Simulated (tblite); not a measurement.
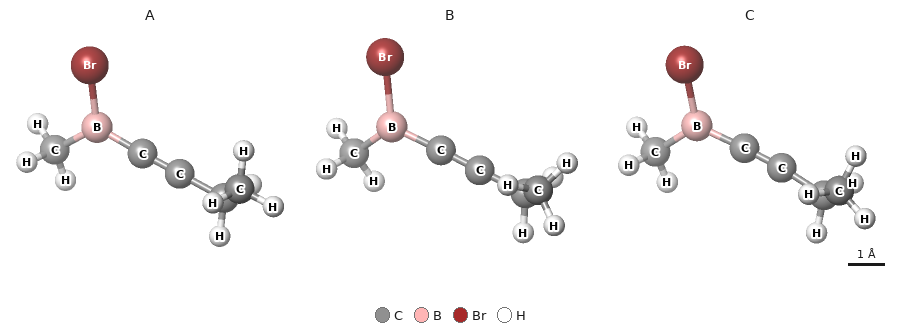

3 geometries from one relaxation of C$_{5}$H$_{8}$BBr, in shuffled order. Style: ball-and-stick. Shown at a tilt.

All numbers below come from GFN2-xTB geometry optimisation, gas phase (tblite 0.8.0). 

**Order the frames from highest to lowest energy.**

B, C, A. They are steps 0, 34, 77, at +12.8 kcal/mol, +0.85 kcal/mol relative to the last. After 77 geometry steps the energy has fallen by 12.8 kcal/mol. An H atom moves most after the best rigid fit: 0.76 Å. By element the largest moves are H 0.76 Å, Br 0.30 Å, B 0.21 Å, C 0.14 Å. Near-neighbour distances that change, for instance: B–Br 2.011 → 1.895 Å, B–C 1.543 → 1.496 Å, C–H 1.129 → 1.088 Å, C–C 1.502 → 1.530 Å. Among the angles between lasting bonds that change: B–C–H 106.4° → 113.4°, C–C–H 115.7° → 110.4°, C–B–C 118.2° → 122.6°. Among other motions, groups turn about C–C by about 40°. The run took 1.2 s on 1 thread of Intel(R) Xeon(R) Processor @ 2.70GHz (shared host).
